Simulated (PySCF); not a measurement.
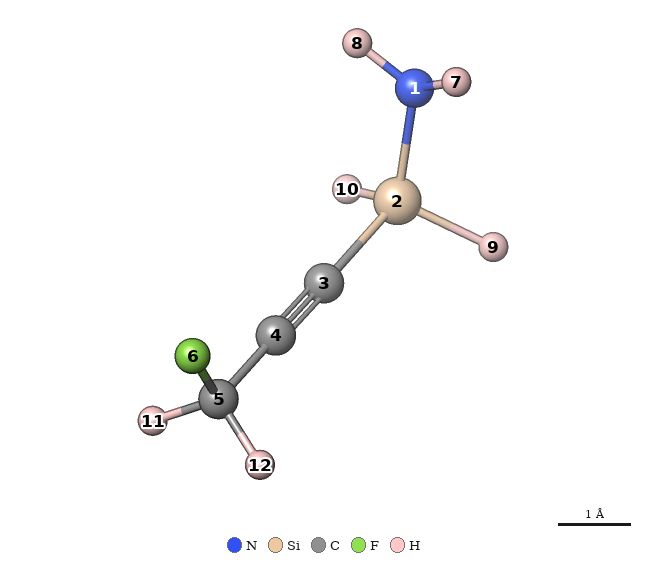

Orthographic view. Atoms fade into the background with distance from the viewer. Computed geometry: PBE0-D3(BJ)/def2-SVP optimisation. No frequency run is at hand to confirm it as a minimum.

Write a Z-matrix (Å, degrees) in the order of the atom numbers, with these reference atoms: 2 to 1; 3 to 2, 1; 4 to 3, 1, 2; 5 to 4, 1, 2; 6 to 5, 4, 1; 7 to 1, 2, 3; 8 to 1, 7, 2; 9 to 2, 1, 7; 10 to 2, 9, 1; 11 to 5, 6, 4; 12 to 5, 11, 6.

```
N  
Si   1   1.726
C    2   1.848   1   114.6
C    3   1.219   1   146.5   2   179.2
C    4   1.457   1   156.8   2   179.2
F    5   1.370   4   112.1   1    -1.0
H    1   1.015   2   118.7   3    69.0
H    1   1.015   7   110.2   2   141.3
H    2   1.490   1   108.4   7   -50.7
H    2   1.490   9   111.1   1   118.9
H    5   1.105   6   108.8   4  -121.5
H    5   1.104  11   107.8   6   117.7
```

The PBE0-D3(BJ)/def2-SVP geometry optimisation behind this (12 atoms in its input) took 49 s on one thread of Arm Neoverse V1, with a peak memory of 0.47 GiB. The host was shared with other jobs, which can slow a run.
